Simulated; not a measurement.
```
Be H Br
1.0
     3.49006    0.00000    0.00000
     0.00000    3.49006    0.00000
     0.00000    0.00000    7.15653
Be H Br
2 2 2
Direct
  0.00000 0.50000 0.14000
  0.50000 0.00000 0.86000
  0.00000 0.00000 0.00000
  0.50000 0.50000 0.00000
  0.00000 0.50000 0.67000
  0.50000 0.00000 0.33000
```

Space group P4/nmm; built by placing these elements on a known structure type; not relaxed (largest force 0.7 eV/Å); computed pressure about −9 GPa in this cell.

Computed with DFT, PAW plane waves, r2SCAN.

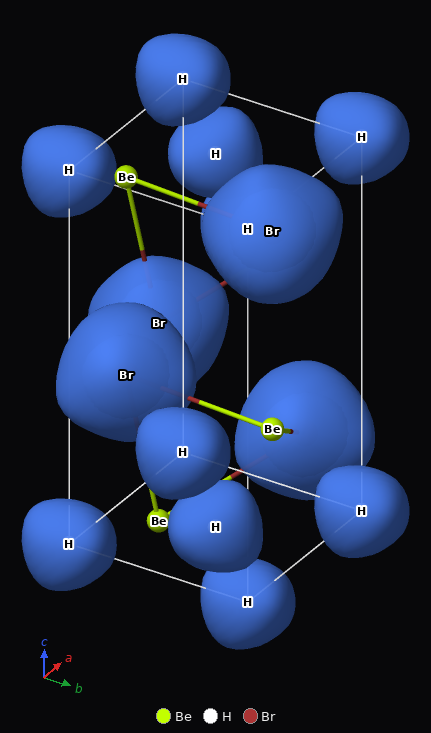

BeHBr. Isosurface of the electron localisation function at 0.8 (blue), seen at an oblique angle. Core shells are left out. Sticks mark near contacts.

Core electrons are frozen (PAW), and the valence fields are smoothed inside the atomic spheres.

**Identify the bonds, lone pairs and shells in this picture.**

The ELF exceeds this value in two regions around hydrogen nuclei and two regions wrapped around Br (the valence shell of each), counted in one cell of 6 atoms. Regions shared between cells count once.

Values along some short contacts:
Be–H (2.01 Å): the ELF climbs to about 1 towards the hydrogen. Be–Br (2.82 Å): the ELF is about 0.70 at the midpoint.

Timing: the run behind this (6 atoms in its input) took 44 s of wall time on one thread (processor not recorded). The program was a development build.
